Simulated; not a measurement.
## Two runs on W₄AuS₈

System: W₄AuS₈ (slab, 13 atoms in the cell).
Method of run A: DFT PBE+D3(BJ), scalar-relativistic, plane waves, PAW, PAW set soft_1, spin-polarised.

Text and figures count atoms from 1; the logs count them from 0 in places.

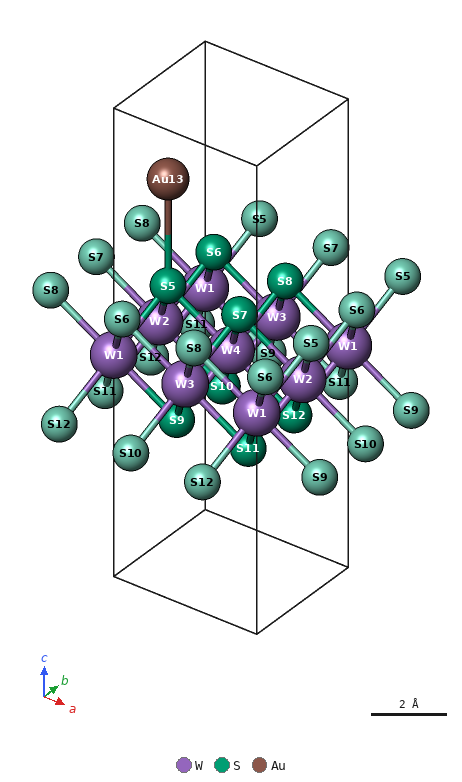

Figure 1. The structure (ball-and-stick view of the cell of the calculation, with the vacuum cut short, seen slightly off an axis; neighbours outside the cell are drawn fainter; atoms are numbered from 1 in the order of the input). An atom can appear more than once, as a periodic image.

Input file, run A:
```yaml
crystal:
  lattice:
    - [6.3373524316, 1.0e-10, 0.0]
    - [-3.1686762158, 5.4883081985, 0.0]
    - [0.0, 0.0, 20.1857338717]
  atoms:
    - { symbol: W, position: [0.0, 0.0, 0.27707028] }
    - { symbol: W, position: [0.0, 0.5, 0.27707028] }
    - { symbol: W, position: [0.5, 0.0, 0.27707028] }
    - { symbol: W, position: [0.5, 0.5, 0.27707028] }
    - { symbol: S, position: [0.1666666667, 0.3333333333, 0.3559808089] }
    - { symbol: S, position: [0.1666666667, 0.8333333333, 0.3559808089] }
    - { symbol: S, position: [0.6666666667, 0.3333333333, 0.3559808089] }
    - { symbol: S, position: [0.6666666667, 0.8333333333, 0.3559808089] }
    - { symbol: S, position: [0.3333333333, 0.1666666667, 0.1981597511] }
    - { symbol: S, position: [0.3333333333, 0.6666666667, 0.1981597511] }
    - { symbol: S, position: [0.8333333333, 0.1666666667, 0.1981597511] }
    - { symbol: S, position: [0.8333333333, 0.6666666667, 0.1981597511] }
    - { symbol: Au, position: [0.1666666667, 0.3333333333, 0.5046006222], spin: 1.0 }
basis:
  ecutwfc: 420
kpoints:
  mp_grid: { grid: [6, 6, 1] }
hamiltonian:
  xc: pbe
  pseudopotentials: { kind: paw, paw: { folder: soft_1 } }
  dispersion: d3bj
scf:
  occupations: { method: gaussian, width: 0.1 }
output:
  forces: true
  eigenvalues: true
  populations: true
magnetization:
  spin_polarized: true
efield:
  axis: 3
  dipole_correction: true
  ramp_width: 0.04
```

Launched with:
```bash
dft run input.yaml --threads 2 --pin off --max-ram 6144MiB --backend cpu --events-out ev --progress --plain --runs-dir out
```

Hardware: 2 threads of Intel Xeon (Granite Rapids), 32 GiB of memory available, shared host.

Output, shortened to warnings, some set-up lines, iterations and results (run A):
```
WARN: the starting moments were not kept: the SCF closed with an absolute magnetisation of 2.0e-4 μB, where they sum to 1 μB in size (1 site). That is at most 0.1 of that sum. Measured as dr2_m measures the in/out step, that magnetisation stands 2.2e-9 eV from none, at or under the dr2_threshold of 1.0e-7 eV: it is no larger than a step whose dr2_m would equal this threshold. The system may hold …
Basis set: ecut = 420 eV, 13771 PW (Γ), exchange–correlation on 90×90×270 points (8 copies of the dense FFT grid, shifted against one another)
Symmetry: 6 space group operations
k-points: 7 of 36 (time reversal used)
Initial density: superposition of atomic densities (neutral atoms: chi_scale 0, normalization atom)
[...]
SCF iter   1: F=—  HF=-61920.805664 eV  |F-HF|=—  |Δ(HF+E_count)|=         —  Δρ=1.66e-2 (↑1.66e-2 ↓1.49e-2)  dr2=7.78e0  dr2_m=4.98e-1  M=0.206 μB ∫|m|=0.226 μB  β_m=0.30  …
SCF iter   2: F=—  HF=-61919.772441 eV  |F-HF|=—  |Δ(HF+E_count)|=    1.03e0  Δρ=1.16e-2 (↑1.16e-2 ↓1.06e-2)  dr2=3.58e0  dr2_m=2.58e-1  M=0.213 μB ∫|m|=0.231 μB  β_m=0.30  …
SCF iter   3: F=—  HF=-61919.232573 eV  |F-HF|=—  |Δ(HF+E_count)|=   5.40e-1  Δρ=6.08e-3 (↑5.78e-3 ↓6.08e-3)  dr2=8.17e-1  dr2_m=1.34e-1  M=0.195 μB ∫|m|=0.232 μB  β_m=0.30  …
SCF iter   4: F=—  HF=-61919.230193 eV  |F-HF|=—  |Δ(HF+E_count)|=   2.38e-3  Δρ=4.61e-3 (↑4.61e-3 ↓4.33e-3)  dr2=3.47e-1  dr2_m=7.10e-2  M=0.185 μB ∫|m|=0.213 μB  β_m=0.30  …
SCF iter   5: F=—  HF=-61919.169011 eV  |F-HF|=—  |Δ(HF+E_count)|=   6.12e-2  Δρ=2.77e-3 (↑2.48e-3 ↓2.77e-3)  dr2=9.96e-2  dr2_m=3.76e-2  M=0.163 μB ∫|m|=0.200 μB  β_m=0.30  …
[... 10 lines ...]
SCF iter  16: F=—  HF=-61919.174098 eV  |F-HF|=—  |Δ(HF+E_count)|=   1.28e-5  Δρ=2.95e-6 (↑2.95e-6 ↓2.25e-6)  dr2=2.41e-7  dr2_m=2.55e-8  M=0.006 μB ∫|m|=0.008 μB  β_m=0.86  …
SCF iter  17: F=—  HF=-61919.174099 eV  |F-HF|=—  |Δ(HF+E_count)|=   6.17e-7  Δρ=1.50e-6 (↑1.50e-6 ↓1.14e-6)  dr2=9.89e-8  dr2_m=2.91e-9  M=0.001 μB ∫|m|=0.002 μB  β_m=0.79  …
SCF iter  18: F=—  HF=-61919.174099 eV  |F-HF|=—  |Δ(HF+E_count)|=   3.59e-8  Δρ=5.21e-7 (↑5.21e-7 ↓4.22e-7)  dr2=5.57e-9  dr2_m=7.89e-10  M=-0.000 μB ∫|m|=0.000 μB  β_m=0.80 …
SCF iter  19: F=-61919.174099 eV  HF=-61919.174099 eV  |F-HF|=1.67e-10  |Δ(HF+E_count)|=   1.01e-8  Δρ=1.83e-7 (↑1.26e-7 ↓1.83e-7)  dr2=8.34e-10  dr2_m=8.81e-11  M=-0.000 μB …
SCF 1 converged in 19 iterations: F = -61919.174099 eV  dr2 = 8.34e-10
WARN: the starting moments were not kept: the SCF closed with an absolute magnetisation of 2.0e-4 μB, where they sum to 1 μB in size (1 site). That is at most 0.1 of that sum. Measured as dr2_m measures the in/out step, that magnetisation stands 2.2e-9 eV from none, at or under the dr2_threshold of …
SCF converged after 19 iterations
Magnetization: -0.0002 μB (61.4999 up, 61.5001 down)
Absolute magnetization: 0.0002 μB (∫|ρ↑−ρ↓|, with the PAW one-centre terms)
Spin contamination: 0.0000 ħ² per cell (⟨S²⟩ above its minimum at these occupations)
Per-site moments (μB) at R_I (Å): [(-1.3955631697677313e-6, 1.0006047281242632), (-1.3955631697408416e-6, 1.0006047281242632), (-1.8034128497557974e-6, 1.0006047281242632), (-1.395563169776384e-6, 1.0006047281242632), (-5.2042364360158434e-6, 1.0006047281242632), (-4.3776754769059616e-7, …
Free energy (F): -61919.174099 eV
Harris-Foulkes:  -61919.174099 eV  (|F-HF|=1.67e-10)
[...]
```

Run B used a changed input.

The two runs side by side:

```csv
quantity,run A,run B
outcome,converged,converged
free energy per atom (eV),−4763.0134,−4763.0109
"energy per atom, smearing taken to zero (eV)",−4763.0117,−4763.0091
gap on the mesh (eV),0.00,0.00
net moment of the cell (μB),0.00,0.00
absolute moment of the cell (μB),0.00,0.00
work function (eV),5.49,5.55
largest force (eV/Å),0.944,0.875
SCF iterations,19,23
irreducible k-points,7,13
plane waves at Γ,13771,13771
wall time (shared host),36 s,82 s
```

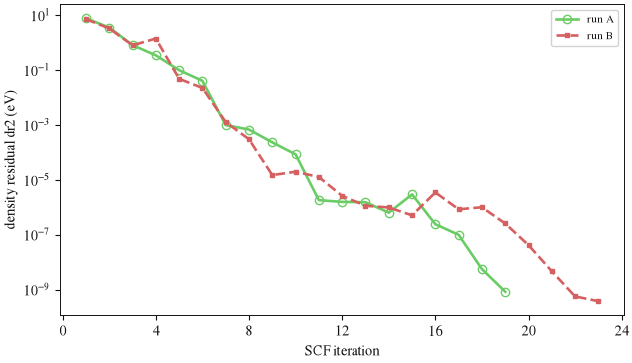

Figure 2. Convergence of the two runs: density residual dr2 against the SCF iteration. Run A takes 19 iterations in all, and run B takes 23.

What was changed in the input?

The change (lines with − go, lines with + come):
```diff
-    - { symbol: Au, position: [0.1666666667, 0.3333333333, 0.5046006222], spin: 1.0 }
+    - { symbol: Au, position: [0.25, 0.5, 0.5046006222], spin: 1.0 }
```

With the same functional and potentials, run B lies 2.5 meV per atom higher. The largest force goes from 0.944 to 0.875 eV/Å. The work function goes from 5.49 to 5.55 eV. The SCF takes 23 iterations against 19. The irreducible k-points go from 7 to 13. On the same kind of shared host run B took about 2.3 times as long.

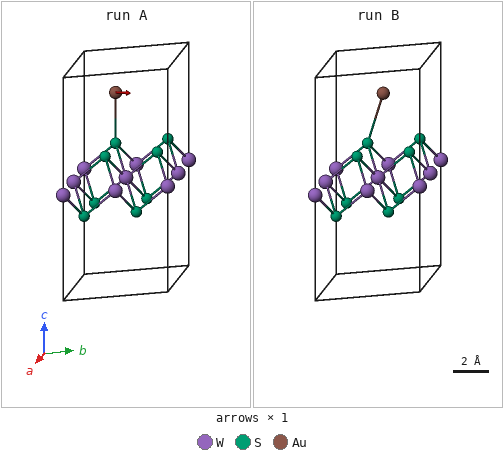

Figure 3. The two input geometries at one scale (ball-and-stick view of the cell of the calculation, with the vacuum cut short, seen slightly off an axis). The red arrows on the first give the shifts of the atoms relative to the cell, at true length. The atom that moves furthest is the Au atom (0.91 Å). S and W stay in place. The cell stays as it was. Among the contacts that change: Au–S 3.000 → 3.136 Å.

Output, shortened to warnings, some set-up lines, iterations and results (run B):
```
WARN: the starting moments were not kept: the SCF closed with an absolute magnetisation of 2.2e-4 μB, where they sum to 1 μB in size (1 site). That is at most 0.1 of that sum. Measured as dr2_m measures the in/out step, that magnetisation stands 2.5e-9 eV from none, at or under the dr2_threshold of 1.0e-7 eV: it is no larger than a step whose dr2_m would equal this threshold. The system may hold …
Basis set: ecut = 420 eV, 13771 PW (Γ), exchange–correlation on 90×90×270 points (8 copies of the dense FFT grid, shifted against one another)
Symmetry: 2 space group operations
k-points: 13 of 36 (time reversal used)
Initial density: superposition of atomic densities (neutral atoms: chi_scale 0, normalization atom)
[...]
SCF iter   1: F=—  HF=-61920.731259 eV  |F-HF|=—  |Δ(HF+E_count)|=         —  Δρ=1.63e-2 (↑1.63e-2 ↓1.50e-2)  dr2=7.22e0  dr2_m=4.93e-1  M=0.262 μB ∫|m|=0.277 μB  β_m=0.30  …
SCF iter   2: F=—  HF=-61919.724237 eV  |F-HF|=—  |Δ(HF+E_count)|=    1.01e0  Δρ=1.15e-2 (↑1.15e-2 ↓1.07e-2)  dr2=3.33e0  dr2_m=2.55e-1  M=0.259 μB ∫|m|=0.278 μB  β_m=0.30  …
SCF iter   3: F=—  HF=-61919.199655 eV  |F-HF|=—  |Δ(HF+E_count)|=   5.25e-1  Δρ=6.09e-3 (↑5.86e-3 ↓6.09e-3)  dr2=8.04e-1  dr2_m=1.35e-1  M=0.225 μB ∫|m|=0.264 μB  β_m=0.30  …
SCF iter   4: F=—  HF=-61919.544218 eV  |F-HF|=—  |Δ(HF+E_count)|=   3.45e-1  Δρ=6.50e-3 (↑6.50e-3 ↓6.03e-3)  dr2=1.42e0  dr2_m=7.14e-2  M=0.220 μB ∫|m|=0.246 μB  β_m=0.30  …
SCF iter   5: F=—  HF=-61919.130947 eV  |F-HF|=—  |Δ(HF+E_count)|=   4.13e-1  Δρ=2.63e-3 (↑2.46e-3 ↓2.63e-3)  dr2=4.82e-2  dr2_m=3.78e-2  M=0.193 μB ∫|m|=0.230 μB  β_m=0.30  …
[... 14 lines ...]
SCF iter  20: F=—  HF=-61919.141224 eV  |F-HF|=—  |Δ(HF+E_count)|=   8.13e-7  Δρ=1.05e-6 (↑1.05e-6 ↓9.11e-7)  dr2=4.17e-8  dr2_m=3.27e-9  M=-0.001 μB ∫|m|=0.001 μB  β_m=0.75  …
SCF iter  21: F=—  HF=-61919.141224 eV  |F-HF|=—  |Δ(HF+E_count)|=   9.54e-9  Δρ=3.53e-7 (↑3.53e-7 ↓3.36e-7)  dr2=4.64e-9  dr2_m=4.65e-10  M=-0.000 μB ∫|m|=0.000 μB  β_m=0.74 …
SCF iter  22: F=—  HF=-61919.141224 eV  |F-HF|=—  |Δ(HF+E_count)|=   3.33e-9  Δρ=1.91e-7 (↑1.91e-7 ↓1.89e-7)  dr2=5.60e-10  dr2_m=1.86e-10  M=0.001 μB ∫|m|=0.001 μB  β_m=0.73 …
SCF iter  23: F=-61919.141224 eV  HF=-61919.141224 eV  |F-HF|=3.20e-10  |Δ(HF+E_count)|=   4.33e-9  Δρ=1.00e-7 (↑1.00e-7 ↓8.31e-8)  dr2=3.77e-10  dr2_m=3.77e-11  M=0.000 μB …
SCF 1 converged in 23 iterations: F = -61919.141224 eV  dr2 = 3.77e-10
WARN: the starting moments were not kept: the SCF closed with an absolute magnetisation of 2.2e-4 μB, where they sum to 1 μB in size (1 site). That is at most 0.1 of that sum. Measured as dr2_m measures the in/out step, that magnetisation stands 2.5e-9 eV from none, at or under the dr2_threshold of …
SCF converged after 23 iterations
Magnetization: 0.0002 μB (61.5001 up, 61.4999 down)
Absolute magnetization: 0.0002 μB (∫|ρ↑−ρ↓|, with the PAW one-centre terms)
Spin contamination: 0.0000 ħ² per cell (⟨S²⟩ above its minimum at these occupations)
Per-site moments (μB) at R_I (Å): [(-1.4347236447895332e-6, 1.000604728069906), (3.4077633745291674e-6, 1.0006047280699064), (4.2580505344900885e-6, 1.000604728069906), (3.4077633744295496e-6, 1.0006047280699062), (4.187471032903279e-6, 1.000604728069906), (2.9459172532952827e-7, …
Free energy (F): -61919.141224 eV
Harris-Foulkes:  -61919.141224 eV  (|F-HF|=3.20e-10)
[...]
```

For both runs: Warnings: some starting moments were not kept. Spin–orbit coupling is left out, which matters for Au and W.
